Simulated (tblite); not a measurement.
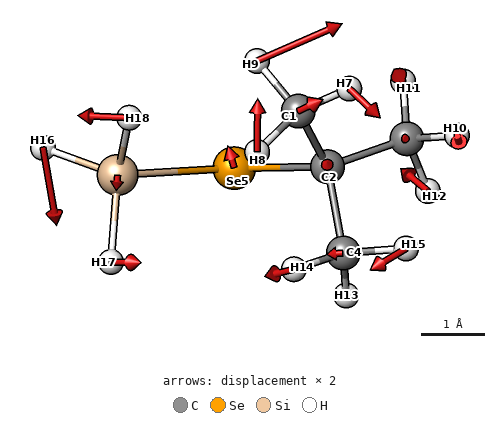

This is a relaxation of C$_{4}$H$_{12}$SeSi. The starting structure is drawn; red arrows show the displacements, 2 times their true length. The two geometries are superimposed by the best rigid fit.

A ball-and-stick model, seen face on.

All numbers below come from GFN2-xTB geometry optimisation, gas phase in tblite. 

Atoms of which element are displaced furthest, and by how much?

Answer. Hydrogen: up to 0.77 Å, against 0.26 Å for carbon.

Describe the change and its energy.

Answer. Over 97 geometry steps the energy falls by 0.652 eV. An H atom moves most after the best rigid fit: 0.77 Å. Largest moves by element: H 0.77 Å, C 0.26 Å, Se 0.20 Å, Si 0.14 Å. Among the contacts that change: C–Se 1.946 → 2.042 Å, C–H 1.126 → 1.089 Å, C–C 1.488 → 1.522 Å, Se–Si 2.285 → 2.266 Å. Among the angles between lasting bonds that change: Se–Si–H 112.6° → 103.4°, C–C–Se 113.3° → 105.6°, C–C–H 105.0° → 111.1°. Among other motions, groups turn about Se–Si by about 25°. The run took 0.52 s on 1 thread of Arm Neoverse V2, on a shared host.
